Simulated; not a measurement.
# AlH$_{6}$P: what the fields show

```xyz
8

Al   -0.4770    0.1674   -1.3625
P     0.3746   -0.1368    1.0024
H     0.0230   -1.2468   -1.9244
H    -2.0240    0.3404   -0.9855
H     0.3812    1.4758   -1.7042
H     0.1636    0.9021    1.9437
H     1.7637   -0.3340    1.2058
H    -0.1130   -1.2253    1.7687
```

Geometry: PBE0-D4/def2-SVP.

Level of theory: isolated molecule in a Gaussian basis; Kohn-Sham density functional theory, functional PBE0.

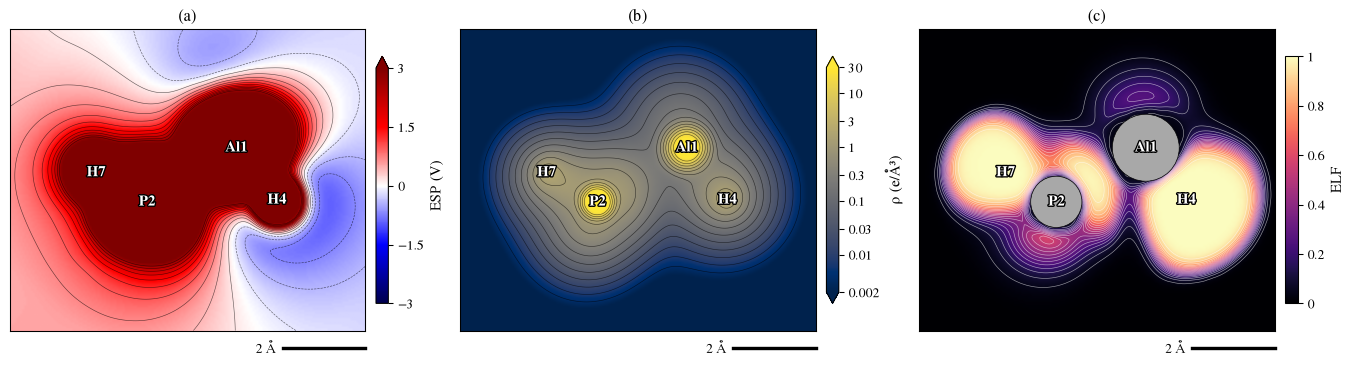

Figure 1. (a) electrostatic potential; (b) electron density; (c) ELF on the plane of atoms Al1, P2 and H7. Grey discs cover the atomic cores in the ELF map.

Question: Describe what can be read from this map.

Answer: The plane passes through Al, P and H nuclei.
Al–P (2.53 Å): the density is about 0.38 e/Å³ at the midpoint, with its minimum of 0.24 e/Å³ about 0.9 Å from Al; the ELF peaks at about 1 between the atoms; a shared electron pair.
P–H (1.42 Å): ρ at the midpoint is about 1.1 e/Å³; the ELF climbs to about 1 towards the hydrogen, as it does in any bond to H.
Al–H (1.60 Å): ρ is about 0.52 e/Å³ halfway; the ELF climbs to about 1 towards the hydrogen.
In this plane, outside the dense part of the molecule, the potential is most negative (−0.9 V) near H4.

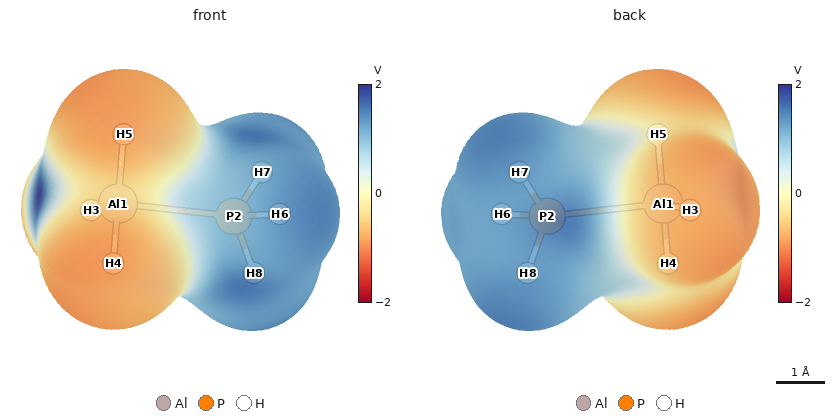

Figure 2. The electrostatic potential painted on the density surface at 0.002 e/bohr³, seen from the front and from behind; red is negative and blue positive.

Question: Which sites attract a positive test charge, and which a negative one?

Answer: A positive charge is drawn to the negative regions and a negative charge to the positive ones. The most negative region (about −0.9 V) lies over H3, H4 and H5, the most positive (about +1.7 V) over Al1.

Question: How polar is the molecule by this calculation?

Answer: Its dipole moment is 4.11 D.

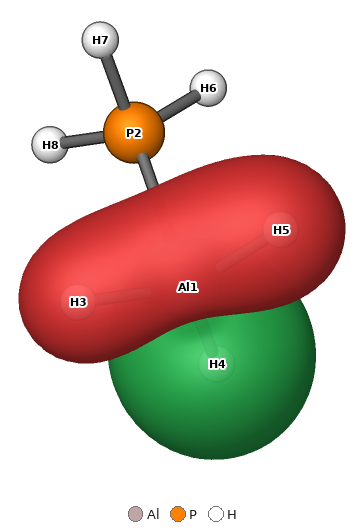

Figure 3. The HOMO at ±0.1 Å⁻³ᐟ² (green and red are the two phases), seen at an oblique angle.

Question: What is the character of this orbital?

Answer: By Hirshfeld shares it lies mainly on H4 (about 40 %), Al1 (about 35 %), H3 (about 10 %) and H5 (about 10 %). It is one of a degenerate set, so its orientation is arbitrary. Its energy is −7.82 eV.

Time and hardware: the run behind this (8 atoms in its input) took 3.9 s (wall time) on 2 threads of Arm Neoverse N1. Launch command: `dft run input.yaml --threads 2 --pin off --max-ram 5220MiB --events-out events.jsonl --progress --plain --runs-dir runs`. The host was shared with other jobs. The program was a development build.
